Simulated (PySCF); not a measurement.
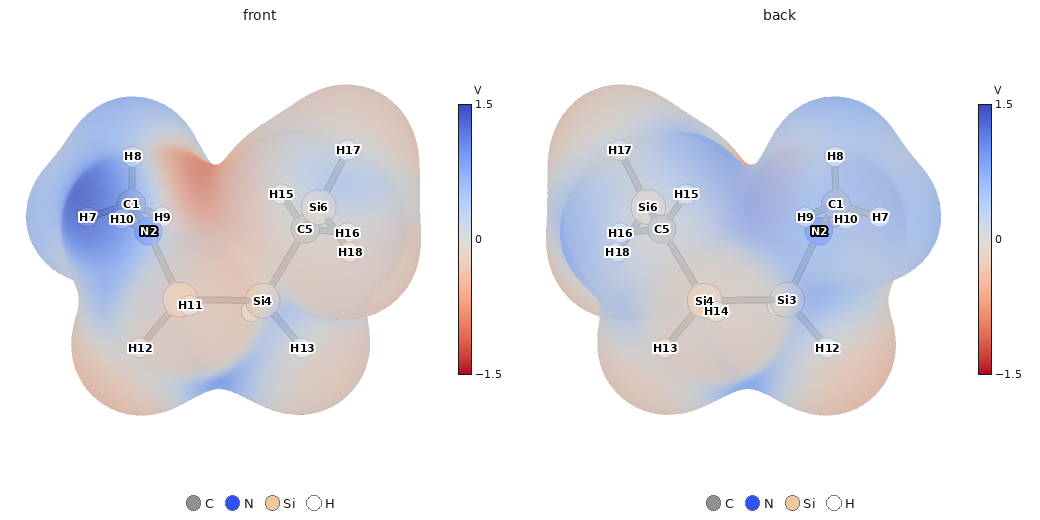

C$_{2}$H$_{12}$NSi$_{3}$ (SMILES CN[SiH2][SiH2]C[SiH2]) (doublet). The electrostatic potential painted on the density surface at 0.001 e/bohr³, seen from the front and from behind; red is negative and blue positive.

Geometry: GFN2-xTB.

Theory: UKS B3LYP, pcH-1 on C H N Si, non-relativistic, mean-field spin-orbit, GIAO (PySCF 2.14.0, density-fitted response routines).

The calculation's input:

```
{"job": {"kind": "epr", "basis": "pcH-1"}, "charge": 0, "multiplicity": 2}
C     -2.033241     1.085884    -0.833816
N     -1.510509     0.984641     0.505273
Si    -1.085249    -0.511969     1.250319
Si     0.432623    -1.597609    -0.101328
C      1.702008    -0.382177    -0.843106
Si     2.475668     0.743985     0.470831
H     -3.121678     0.955771    -0.874911
H     -1.790976     2.061517    -1.263073
H     -1.579854     0.312551    -1.451824
H     -1.884960     1.710648     1.097190
H     -0.591116    -0.064853     2.557563
H     -2.253763    -1.377959     1.537606
H      1.189068    -2.605158     0.661892
H     -0.168123    -2.358186    -1.216822
H      1.216149     0.234275    -1.599739
H      2.490896    -0.932876    -1.360099
H      3.378053     1.750400    -0.092948
H      3.126245    -0.002568     1.545335
```

Launched as:

```sh
OMP_NUM_THREADS=1 python probes_run.py task.json out
```

### Describe the electrostatic potential map.

The most negative region (about −0.8 V) lies over N2 and Si6, the most positive (about +1.3 V) over H10.

The PySCF run behind this (18 atoms in its input) took 98 s on one thread of Arm Neoverse V2, with a peak memory of 0.97 GiB. The host was shared with other jobs, which can slow a run.
